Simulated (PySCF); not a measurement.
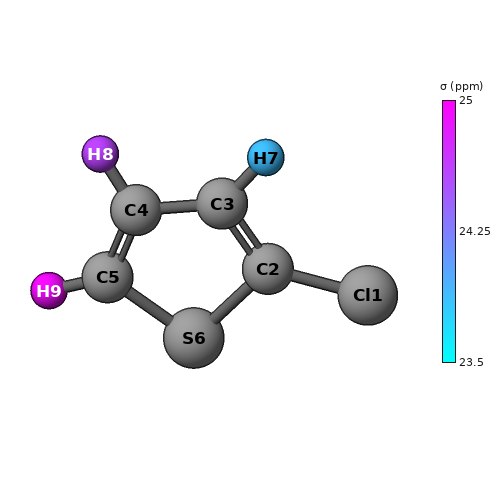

Atoms are coloured by their isotropic NMR shieldings (H only, the others grey). Geometry: a frame of a GFN2-xTB molecular-dynamics simulation, not a minimum. Level of theory: GIAO PBE0/pcSseg-1 NMR shielding, non-relativistic, gas phase (PySCF 2.14.0).

List the isotropic NMR shieldings of the H atoms.

```tsv
atom	σ (ppm)
H7	23.88
H8	24.60
H9	24.92
```

Timing: the PBE0/pcSseg-1 NMR shielding run behind this (9 atoms in its input) took 28 s of wall time on one thread (processor not recorded).
